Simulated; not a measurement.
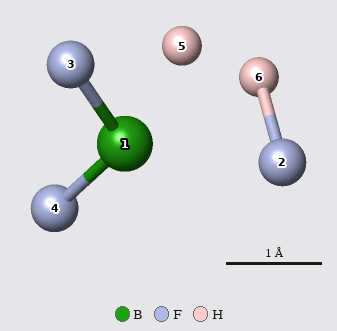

Figure 1. The structure as given in the input (ball-and-stick view, seen at a tilt; atoms are numbered from 1 in the order of the input).

# BH2F3: geometry relaxation

System: BH2F3.
Method: RKS PBE0/def2-SVP.

The input holds or restrains some coordinates. It belongs to a series of runs on one base structure; here: pulled along the bonds that form and break, towards end A. Figures and captions count atoms from 1; the log counts them from 0 in places.

The input:
```yaml
crystal:
  periodic: [false, false, false]
  atoms:
    - { symbol: B, position_ang: [0.0, 0.0, 0.0] }
    - { symbol: F, position_ang: [0.0, 0.0, 1.67] }
    - { symbol: F, position_ang: [1.1431, 0.0, -0.66] }
    - { symbol: F, position_ang: [-1.1431, 0.0, -0.66] }
    - { symbol: H, position_ang: [0.0623, -1.4126, 0.4698] }
    - { symbol: H, position_ang: [0.0491, -1.1133, 1.3144] }
basis:
  gaussian: { orbitals: def2-SVP }
hamiltonian:
  xc: pbe0
relax:
  f_tol: 0.15
  max_steps: 25
  restrain:
    - { distance: [0, 4], at: 2.39, k: 30.0 }
    - { distance: [5, 1], at: 2.12, k: 30.0 }
    - { distance: [0, 1], at: 1.32, k: 30.0 }
    - { distance: [5, 4], at: 0.66, k: 30.0 }
```

Run on 1 thread of Arm Neoverse V2, 24 GiB of memory available, shared host.

Run as:
```bash
dft run input.yaml --threads 1 --pin off --max-ram 2048MiB --backend cpu --events-out ev --progress --plain --runs-dir out
```

Log:
```
The last accepted step is kept in [file] (removed where the run ends without a failure and the disk answers)
Engine: dft, aarch64-unknown-linux-gnu
Functional definition: PBE0
  parameter a = 0.25
  parameter kappa = 0.804
  parameter beta = 0.06672455060314922
  exchange = (1 - a)*pbe_x(kappa = kappa, mu = beta*pi^2/3) + a*exact_x
  correlation = pbe_c(beta = beta)
697 factors; integrals over basis functions are off by at most 3.8e-4 eV
mean field evaluation 1: about -8842.7112 eV, gradient 3.7e1 eV
mean field evaluation 2: about -8840.7249 eV, gradient 5.3e1 eV
mean field evaluation 4: about -8844.8101 eV, gradient 1.7e0 eV
mean field evaluation 8: about -8844.8677 eV, gradient 3.4e-2 eV
mean field -8844.86767088 eV, -325.0428916382 hartree, gradient 2.6e-5 eV, S^2 0.000000; 0 other end points of the search recorded, 0 dependent functions left out
the calculation of the forces begins
reference -8844.86769000 eV, -325.0428923408 hartree; 17, 17 occupied and 49, 49 virtual orbitals, 697 factors
relax step   1: F+E_penalty+E_count = -8844.86767088 eV  Δ(F+E_penalty+E_count) = +0.000e0 eV  max|allowed force component| = 4.332e0 eV/Å  E_restraint = 28.36951395 eV  max|allowed force component, restraints' pulls added| = 3.133e1 eV/Å  Δτ_max = 0.0000 Å  (25 SCF iters, accepted)
  distance B 0 - H 4 = 1.4900 Å
  distance H 5 - F 1 = 1.1697 Å
  distance B 0 - F 1 = 1.6700 Å
  distance H 5 - H 4 = 0.8962 Å
these checks for a lower state are left out or cut short: starts, cluster_reference, orbital_swaps, neighbouring_geometries, increment
697 factors; integrals over basis functions are off by at most 5.6e-4 eV
mean field evaluation 16: about -8844.6655 eV, gradient 1.6e1 eV
mean field -8845.90998870 eV, -325.0811961115 hartree, gradient 1.4e-5 eV, S^2 0.000000; 0 other end points of the search recorded, 0 dependent functions left out
the calculation of the forces begins
reference -8845.91000779 eV, -325.0811968131 hartree; 17, 17 occupied and 49, 49 virtual orbitals, 697 factors
relax step   2: F+E_penalty+E_count = -8845.90998870 eV  Δ(F+E_penalty+E_count) = -1.042e0 eV  max|allowed force component| = 3.782e0 eV/Å  E_restraint = 13.48596620 eV  max|allowed force component, restraints' pulls added| = 2.227e1 eV/Å  Δτ_max = 0.1948 Å  (33 SCF iters, accepted)
  distance B 0 - H 4 = 1.7846 Å
  distance H 5 - F 1 = 1.4562 Å
  distance B 0 - F 1 = 1.5966 Å
  distance H 5 - H 4 = 0.7843 Å
these checks for a lower state are left out or cut short: starts, cluster_reference, orbital_swaps, neighbouring_geometries, increment
697 factors; integrals over basis functions are off by at most 6.2e-4 eV
mean field -8846.88548983 eV, -325.1170451171 hartree, gradient 1.2e-5 eV, S^2 0.000000; 0 other end points of the search recorded, 0 dependent functions left out
the calculation of the forces begins
reference -8846.88550880 eV, -325.1170458139 hartree; 17, 17 occupied and 49, 49 virtual orbitals, 697 factors
relax step   3: F+E_penalty+E_count = -8846.88548983 eV  Δ(F+E_penalty+E_count) = -9.755e-1 eV  max|allowed force component| = 4.260e0 eV/Å  E_restraint = 3.60754796 eV  max|allowed force component, restraints' pulls added| = 1.121e1 eV/Å  Δτ_max = 0.1950 Å  (33 SCF iters, accepted)
  distance B 0 - H 4 = 2.0593 Å
  distance H 5 - F 1 = 1.7869 Å
  distance B 0 - F 1 = 1.4584 Å
  distance H 5 - H 4 = 0.6927 Å
these checks for a lower state are left out or cut short: starts, cluster_reference, orbital_swaps, neighbouring_geometries, increment
697 factors; integrals over basis functions are off by at most 4.7e-4 eV
mean field evaluation 32: about -8847.2717 eV, gradient 1.1e1 eV
mean field -8847.64710683 eV, -325.1450340253 hartree, gradient 2.0e-5 eV, S^2 0.000000; 0 other end points of the search recorded, 0 dependent functions left out
the calculation of the forces begins
reference -8847.64712621 eV, -325.1450347375 hartree; 17, 17 occupied and 49, 49 virtual orbitals, 697 factors
relax step   4: F+E_penalty+E_count = -8847.64710683 eV  Δ(F+E_penalty+E_count) = -7.616e-1 eV  max|allowed force component| = 2.160e0 eV/Å  E_restraint = 0.27522955 eV  max|allowed force component, restraints' pulls added| = 4.057e0 eV/Å  Δτ_max = 0.1952 Å  (27 SCF iters, accepted)
  distance B 0 - H 4 = 2.2773 Å
  distance H 5 - F 1 = 2.0588 Å
  distance B 0 - F 1 = 1.3142 Å
  distance H 5 - H 4 = 0.7031 Å
these checks for a lower state are left out or cut short: starts, cluster_reference, orbital_swaps, neighbouring_geometries, increment
697 factors; integrals over basis functions are off by at most 4.8e-4 eV
mean field -8847.87515870 eV, -325.1534147770 hartree, gradient 1.3e-5 eV, S^2 0.000000; 0 other end points of the search recorded, 0 dependent functions left out
the calculation of the forces begins
reference -8847.87517806 eV, -325.1534154886 hartree; 17, 17 occupied and 49, 49 virtual orbitals, 697 factors
relax step   5: F+E_penalty+E_count = -8847.87515870 eV  Δ(F+E_penalty+E_count) = -2.281e-1 eV  max|allowed force component| = 8.849e-1 eV/Å  E_restraint = 0.09836638 eV  max|allowed force component, restraints' pulls added| = 1.625e0 eV/Å  Δτ_max = 0.2000 Å  (26 SCF iters, accepted)
  distance B 0 - H 4 = 2.3526 Å
  distance H 5 - F 1 = 2.1108 Å
  distance B 0 - F 1 = 1.3206 Å
  distance H 5 - H 4 = 0.7313 Å
these checks for a lower state are left out or cut short: starts, cluster_reference, orbital_swaps, neighbouring_geometries, increment
697 factors; integrals over basis functions are off by at most 5.0e-4 eV
mean field -8847.91636045 eV, -325.1549289133 hartree, gradient 1.2e-5 eV, S^2 0.000000; 0 other end points of the search recorded, 0 dependent functions left out
the calculation of the forces begins
reference -8847.91637987 eV, -325.1549296271 hartree; 17, 17 occupied and 49, 49 virtual orbitals, 697 factors
relax step   6: F+E_penalty+E_count = -8847.91636045 eV  Δ(F+E_penalty+E_count) = -4.120e-2 eV  max|allowed force component| = 7.298e-1 eV/Å  E_restraint = 0.10074189 eV  max|allowed force component, restraints' pulls added| = 1.469e0 eV/Å  Δτ_max = 0.1873 Å  (26 SCF iters, accepted)
  distance B 0 - H 4 = 2.3737 Å
  distance H 5 - F 1 = 2.1254 Å
  distance B 0 - F 1 = 1.3139 Å
  distance H 5 - H 4 = 0.7399 Å
these checks for a lower state are left out or cut short: starts, cluster_reference, orbital_swaps, neighbouring_geometries, increment
697 factors; integrals over basis functions are off by at most 4.9e-4 eV
mean field -8847.91524570 eV, -325.1548879471 hartree, gradient 7.2e-6 eV, S^2 0.000000; 0 other end points of the search recorded, 0 dependent functions left out
the calculation of the forces begins
reference -8847.91526520 eV, -325.1548886639 hartree; 17, 17 occupied and 49, 49 virtual orbitals, 697 factors
relax step   7: F+E_penalty+E_count = -8847.91524570 eV  Δ(F+E_penalty+E_count) = +1.115e-3 eV  max|allowed force component| = 1.430e0 eV/Å  E_restraint = 0.04915879 eV  max|allowed force component, restraints' pulls added| = 1.255e-1 eV/Å  Δτ_max = 0.0564 Å  (27 SCF iters, accepted)
  distance B 0 - H 4 = 2.3932 Å
  distance H 5 - F 1 = 2.1304 Å
  distance B 0 - F 1 = 1.3169 Å
  distance H 5 - H 4 = 0.7161 Å
697 factors; integrals over basis functions are off by at most 4.9e-4 eV
mean field evaluation 64: about -8847.8532 eV, gradient 1.1e0 eV
```

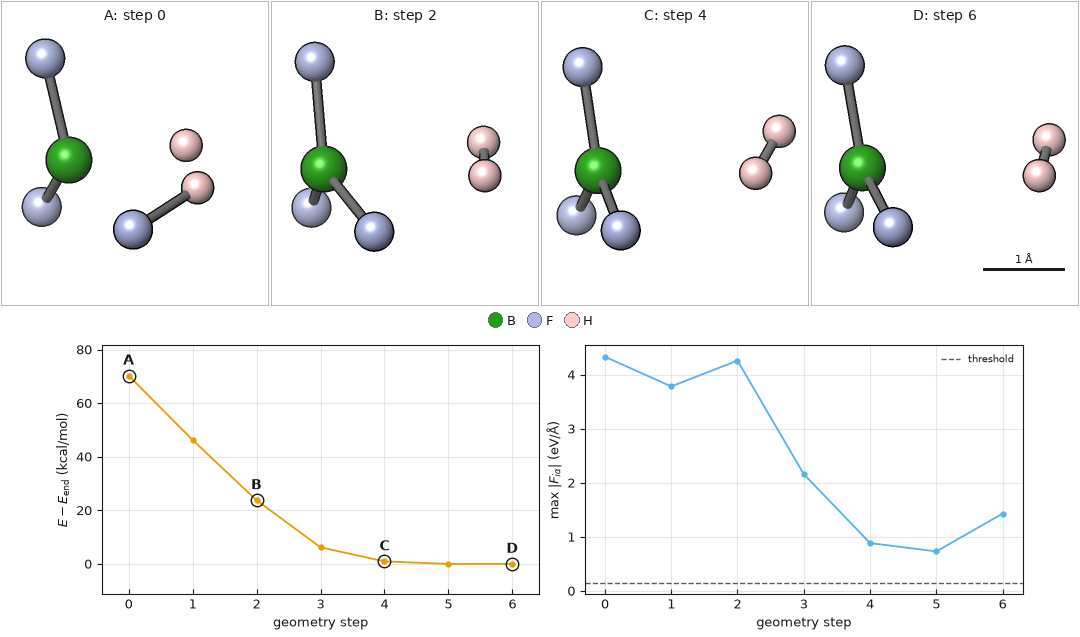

Figure 2. Frames of the restrained relaxation (ball-and-stick view, seen at a tilt) above the curves, on which the letters mark them (the first geometry is step 0 here and step 1 in the log).

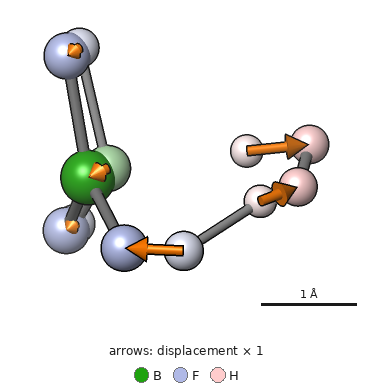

Figure 3. Start (faint) and end (solid) with the displacements as orange arrows, at true length (ball-and-stick view, seen at a tilt). The two geometries are laid on each other by the best rigid fit. H5 moves most after the best rigid fit: 0.67 Å. Largest moves by element: H 0.67 Å, F 0.63 Å, B 0.26 Å. Among the contacts that change: F2–H6 1.170 → 2.130 Å, B1–F2 1.670 → 1.317 Å, H5–H6 0.896 → 0.716 Å, B1–F3 1.320 → 1.310 Å. After 6 geometry steps the energy has fallen by 70.3 kcal/mol. Largest force component: 4.3 eV/Å at the start, 1.4 eV/Å at the end. (Atoms are counted from 1 in the order of the input.)

```
mean field -8847.91524570 eV, -325.1548879471 hartree, gradient 7.2e-6 eV, S^2 0.000000; 1 other end points of the search recorded, 0 dependent functions left out
the calculation of the forces begins
reference -8847.91526520 eV, -325.1548886639 hartree; 17, 17 occupied and 49, 49 virtual orbitals, 697 factors
Total energy: -8847.91526520 eV, -325.1548886639 hartree
Atom 0 at    -0.005611     0.263427     0.055174 Å, force     0.013149     0.134078     0.103269 eV/Å
Atom 1 at    -0.007431     0.518761     1.347043 Å, force    -0.005390     0.285471    -0.066414 eV/Å
Atom 2 at     1.128901     0.194382    -0.596813 Å, force     0.017388    -0.016617    -0.007355 eV/Å
Atom 3 at    -1.140428     0.151502    -0.589376 Å, force    -0.033755    -0.025365    -0.020799 eV/Å
Atom 4 at     0.091936    -2.045597     0.676519 Å, force     0.118925    -1.201924    -1.429664 eV/Å
Atom 5 at     0.044032    -1.608375     1.241653 Å, force    -0.110317     0.824356     1.420963 eV/Å
Dipole moment:     0.001607    -0.059313     0.025354 e Å
```

Trajectory as extended XYZ (Å, eV, eV/Å), 7 frames, from step=1 to step=7:
```
6
Properties=species:S:1:pos:R:3:forces:R:3 step=1 energy=-8844.86767
B     0.0000    0.0000    0.0000    0.1171  -4.3315   1.3606
F     0.0000    0.0000    1.6700   -0.1425   4.1935  -0.3994
F     1.1431    0.0000   -0.6600   -0.1084   1.5803   0.6154
F    -1.1431    0.0000   -0.6600    0.1839   1.3754   0.7736
H     0.0623   -1.4126    0.4698   -0.0525  -1.8493  -0.9835
H     0.0491   -1.1133    1.3144    0.0024  -0.9683  -1.3667
6
Properties=species:S:1:pos:R:3:forces:R:3 step=2 energy=-8845.90999
B    -0.0033    0.1135    0.0271    0.1426  -2.1852   2.7414
F    -0.0064    0.1599    1.6230   -0.0985   3.0927  -3.7825
F     1.1381    0.0207   -0.6475   -0.8454   0.9914   1.0832
F    -1.1404    0.0185   -0.6475    0.7572   0.8837   1.0859
H     0.0690   -1.5946    0.5389    0.0164  -1.3757  -0.3070
H     0.0544   -1.2439    1.2402    0.0276  -1.4070  -0.8211
6
Properties=species:S:1:pos:R:3:forces:R:3 step=3 energy=-8846.88549
B    -0.0070    0.2542    0.0734    0.1630  -2.4479   1.8024
F    -0.0132    0.3310    1.5297   -0.0169   1.6232  -4.2601
F     1.1216    0.0273   -0.6244   -1.0092   1.2316   1.3664
F    -1.1266    0.0246   -0.6260    0.8329   1.1466   1.2817
H     0.0751   -1.7395    0.5826    0.0746  -2.0352  -2.5963
H     0.0615   -1.4235    1.1989   -0.0444   0.4817   2.4059
6
Properties=species:S:1:pos:R:3:forces:R:3 step=4 energy=-8847.64711
B    -0.0097    0.3188    0.0980    0.1224  -2.1596  -1.1245
F    -0.0168    0.4789    1.4024    0.0027   1.0336  -0.4090
F     1.1012    0.0759   -0.5942   -0.1381   0.9323   0.7926
F    -1.1117    0.0709   -0.5989    0.0044   0.8696   0.7120
H     0.0815   -1.8999    0.6030    0.0560  -1.3674  -2.0456
H     0.0668   -1.5705    1.2240   -0.0475   0.6915   2.0745
6
Properties=species:S:1:pos:R:3:forces:R:3 step=5 energy=-8847.87516
B    -0.0170    0.2139    0.1091    0.1286   0.5354  -0.3510
F    -0.0044    0.5961    1.3730   -0.0839   0.0088  -0.1770
F     1.1175    0.0911   -0.5477   -0.1182  -0.0324   0.1285
F    -1.1521    0.1316   -0.5521    0.1164  -0.0843   0.2346
H     0.1776   -2.0636    0.6660    0.2612  -0.8437  -0.7199
H    -0.0102   -1.4951    1.0858   -0.3040   0.4161   0.8849
6
Properties=species:S:1:pos:R:3:forces:R:3 step=6 energy=-8847.91636
B    -0.0096    0.2884    0.0762    0.0574  -0.7298  -0.5394
F    -0.0106    0.5296    1.3677   -0.0235   0.5115  -0.1643
F     1.1194    0.1391   -0.5904   -0.1641   0.3319   0.3391
F    -1.1348    0.1239   -0.5910    0.1260   0.3137   0.3406
H     0.1028   -2.0160    0.6344    0.0565  -0.5466  -0.5992
H     0.0441   -1.5910    1.2373   -0.0523   0.1193   0.6231
6
Properties=species:S:1:pos:R:3:forces:R:3 step=7 energy=-8847.91525
B    -0.0056    0.2634    0.0552    0.0131   0.1341   0.1033
F    -0.0074    0.5188    1.3470   -0.0054   0.2855  -0.0664
F     1.1289    0.1944   -0.5968    0.0174  -0.0166  -0.0074
F    -1.1404    0.1515   -0.5894   -0.0338  -0.0254  -0.0208
H     0.0919   -2.0456    0.6765    0.1189  -1.2019  -1.4297
H     0.0440   -1.6084    1.2417   -0.1103   0.8244   1.4210
```

Results in brief:

```tsv
quantity	value
outcome	converged under the restraints of the input
total energy	−8847.9153 eV
mean-field energy	−8847.9153 eV
largest force (length of the vector) at the end, held atoms and coordinates included	1.872 eV/Å
wall time	11 s
peak memory	0.12 GiB
```
